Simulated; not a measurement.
# Where P sits on Cu(111)

P atoms on one face of a Cu(111) slab of four planes, one for every nine atoms of the outermost plane. The atoms were relaxed with PBE. Deeper planes are drawn paler.

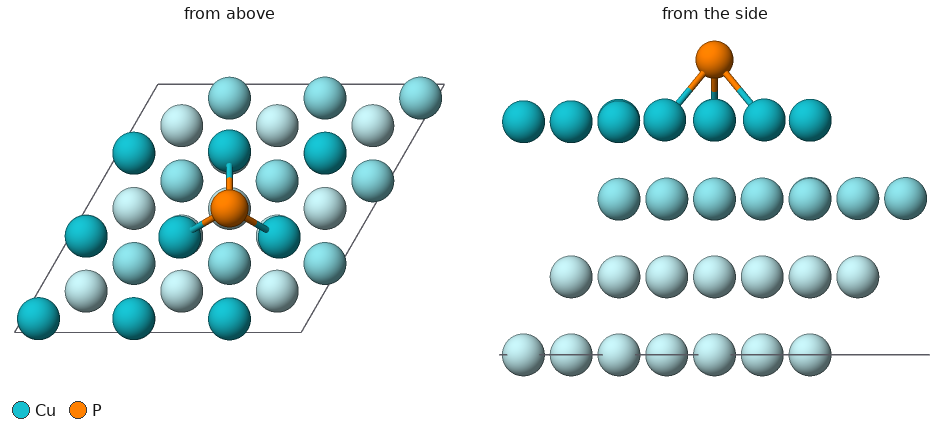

Each P sits in a hollow between three atoms, 1.63 Å above the outermost plane of Cu, with P–Cu distances of 2.23 Å. No atom of the second plane lies below it, which makes it the fcc hollow. Whether another site would be lower in energy isn't told by this run.

Cost of the run (relaxation of atoms, PBE, Cu36P, 37 atoms, k-mesh 4×4×1, cutoff 420 eV): 12 min of wall time on 4 threads of Arm Neoverse V1, shared host.
